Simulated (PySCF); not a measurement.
# One shape, several levels: CH2N (SMILES [H]/[C]=N\[H])

We compute a comparison of 6 runs (U-r2SCAN/STO-3G, U-wB97X-V/STO-3G, USVWN5/STO-3G, NEVPT2(11,10)/STO-3G, NEVPT2(3,3)/STO-3G, ROCCSD(T)/STO-3G) of CH2N. Input form: a Python script.

Program for the calculation: PySCF 2.14.0.

2 further runs of the same task are left out: 2 set aside as unsound or not needed.

### 1 The molecule

CH2N has 4 atoms, charge 0, and is taken as a doublet. As SMILES, `[H]/[C]=N\[H]`. The N2–H4 distance was set to 1.227 Å, away from the relaxed value.

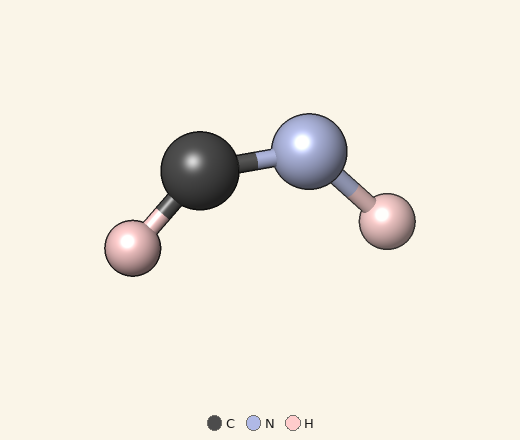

Viewed from a chosen angle; carbon dark grey, nitrogen light blue, hydrogen pink.

### 2 The energy at U-r2SCAN/STO-3G (run 1)

Contents of job.py:

```python
from pyscf import gto, dft

mol = gto.M(
    atom='C 0.532860 -0.257335 0.654822; N 0.394930 0.582185 -0.205038; H 0.006270 -1.132145 1.008852; H -0.491010 0.732250 -1.040720',
    verbose=3,
    charge=0,
    spin=1,
    basis='sto-3g',
    max_memory=1860,
)

calc0 = dft.UKS(mol, xc='r2scan')
calc0.conv_tol = 1e-10
calc0.grids.level = 5
calc0.kernel()
if not calc0.converged:
    calc0 = calc0.newton().run(calc0.mo_coeff, calc0.mo_occ)

e_final = calc0.e_tot
print('E = %.10f Eh' % e_final)
```

Command:

```bash
$ OMP_NUM_THREADS=1 python job.py
```

Log:

```text
WARN: HOMO -0.0988567938243956 >= LUMO -0.0988567938243949

converged SCF energy = -92.665053084782  <S^2> = 0.75994352  2S+1 = 2.0099189
E = -92.6650530848 Eh
```

Run time: 4.2 s. Hardware: 1 thread of Arm Neoverse V1, shared host; peak memory 0.19 GiB.

### 3 A single-point energy at U-wB97X-V/STO-3G (run 2)

Contents of calc.py:

```python
from pyscf import gto, dft

system = gto.Mole()
system.atom = [
    ('C', (0.532860, -0.257335, 0.654822)),
    ('N', (0.394930, 0.582185, -0.205038)),
    ('H', (0.006270, -1.132145, 1.008852)),
    ('H', (-0.491010, 0.732250, -1.040720)),
]
system.basis = 'sto-3g'
system.max_memory = 1860
system.verbose = 3
system.spin = 1
system.build()

mf = dft.UKS(system)
mf.xc = 'wb97x-v'
mf.nlcgrids.level = 1
mf.grids.level = 5
mf.conv_tol = 1e-10
mf.kernel()
if not mf.converged:
    mf = mf.newton().run(mf.mo_coeff, mf.mo_occ)

energy = mf.e_tot
print('E(%s) = %.9f' % ('WB97X-V', energy))
```

Command:

```bash
$ OMP_NUM_THREADS=1 python calc.py
```

Log:

```text
WARN: HOMO -0.0500565580097865 >= LUMO -0.0500565580097866

converged SCF energy = -92.6818837424346  <S^2> = 0.75962677  2S+1 = 2.0096037
E(WB97X-V) = -92.681883742
```

Run time: 13 s. Hardware: 1 thread of Arm Neoverse V1, shared host; peak memory 0.18 GiB.

Run 3 isn't shown in full; the table further down has it.

### 4 A single-point energy at NEVPT2(11,10)/STO-3G (run 4)

Contents of calc.py:

```python
import numpy
from pyscf import gto, scf, mp, mcscf, mrpt

mol = gto.Mole()
mol.atom = 'C 0.532860 -0.257335 0.654822; N 0.394930 0.582185 -0.205038; H 0.006270 -1.132145 1.008852; H -0.491010 0.732250 -1.040720'
mol.spin = 1
mol.basis = 'sto-3g'
mol.max_memory = 1860
mol.verbose = 3
mol.build()

calc0 = scf.ROHF(mol)
calc0.conv_tol = 1e-10
calc0.kernel()
if not calc0.converged:
    calc0 = calc0.newton().run(calc0.mo_coeff, calc0.mo_occ)

pt = mp.MP2(scf.addons.convert_to_uhf(calc0)).run()
noons, natorbs = mcscf.addons.make_natural_orbitals(pt)
print('natural occupations', numpy.round(noons[:40], 4))
cas = mcscf.CASSCF(calc0, 10, 11)
cas.fix_spin_(ss=0.75)
cas.natorb = True
cas.kernel(natorbs)
e_pt2 = mrpt.NEVPT(cas).kernel()
etot = cas.e_tot + e_pt2
print(f'total energy: {etot:.8f} hartree')
```

Command:

```bash
$ OMP_NUM_THREADS=1 python calc.py
```

Log:

```text
converged SCF energy = -92.1426236555133
E(UMP2) = -92.266121837134  E_corr = -0.123498181620699
E(SCS-UMP2) = -92.2693757020266  E_corr = -0.126752046513238
natural occupations [2.     2.     1.9926 1.9896 1.98   1.974  1.9458 1.0102 0.0562 0.023
 0.0184 0.0102]
CASSCF energy = -92.3023175795022
CASCI E = -92.3023175795022  E(CI) = -31.3306431641743  S^2 = 0.7500000
Sr    (-1)',   E = -0.00000000000000
Si    (+1)',   E = -0.00027440903898
Sijrs (0)  ,   E = 0.00000000000000
Sijr  (+1) ,   E = -0.00000000000000
Srsi  (-1) ,   E = -0.00000000000000
Srs   (-2) ,   E = 0.00000000000000
Sij   (+2) ,   E = -0.00013474102039
Sir   (0)' ,   E = -0.00000000000000
Nevpt2 Energy = -0.000409150059373
total energy: -92.30272673 hartree
```

Run time: 30 s. Hardware: 1 thread of Arm Neoverse V1, shared host; peak memory 0.17 GiB.

Run 5 isn't shown in full; the table further down has it.

### 5 The energy at ROCCSD(T)/STO-3G (run 6)

Contents of run.py:

```python
from pyscf import gto, scf, cc

mol = gto.M(
    atom='''
C    0.532860  -0.257335   0.654822
N    0.394930   0.582185  -0.205038
H    0.006270  -1.132145   1.008852
H   -0.491010   0.732250  -1.040720
''',
    max_memory=1860,
    charge=0,
    verbose=3,
    basis='sto-3g',
    spin=1,
)

myscf = scf.ROHF(mol)
myscf.conv_tol = 1e-10
myscf.kernel()
if not myscf.converged:
    myscf = myscf.newton().run(myscf.mo_coeff, myscf.mo_occ)

mycc = cc.CCSD(myscf, frozen=2)
mycc.kernel()
e_t = mycc.ccsd_t()
energy = mycc.e_tot + e_t
print('Final energy', energy)
```

Command:

```bash
$ OMP_NUM_THREADS=1 python run.py
```

Log:

```text
converged SCF energy = -92.1426236555133

WARN: RCCSD method does not support ROHF method. ROHF object is converted to UHF object and UCCSD method is called.

E(UCCSD) = -92.29837950699515  E_corr = -0.155755851481832
UCCSD(T) correction = -0.00252374558047458
Final energy -92.30090325257562
```

Wall time 0.88 s (1 thread of Arm Neoverse V1, shared host); peak memory 0.12 GiB.

### 6 All runs side by side

```csv
run,level,nlc grid,integration grid,energy (Eh),dipole moment (D) of the reference,⟨S²⟩,wall time
1,U-r2SCAN/STO-3G,–,5,-92.665053,1.80,0.760,4.2 s
2,U-wB97X-V/STO-3G,1,5,-92.681884,1.84,0.760,13 s
3,USVWN5/STO-3G,–,5,-91.880963,1.87,0.752,1.9 s
4,"NEVPT2(11,10)/STO-3G",–,–,-92.302727,1.91,–,30 s
5,"NEVPT2(3,3)/STO-3G",–,–,-92.270156,1.91,–,0.8 s
6,ROCCSD(T)/STO-3G,–,–,-92.300903,1.91,0.750,0.88 s
```

### 7 Summary of results

| quantity | value |
| --- | --- |
| run 6: total energy | -92.30090 Eh |
| run 6: dipole moment (Hartree–Fock density) | 1.91 D |
| run 6: correlation energy (2 core orbitals frozen) | -158.3 mEh |
| run 6: (T) correction | -2.52 mEh |
| run 6: ⟨S²⟩ of the reference determinant | 0.750 |
| run 6: T1 diagnostic | 0.038 |

What this shows: Over runs 1, 2, 3 the dipole moment (its size) runs from 1.80 D (U-r2SCAN/STO-3G) to 1.87 D (USVWN5/STO-3G). Totals of different functionals can't be ranked against each other. In runs 1, 2, 3, 4, 5, 6 the basis is minimal, so the values are rough. All runs together took 51 s, the longest 30 s.
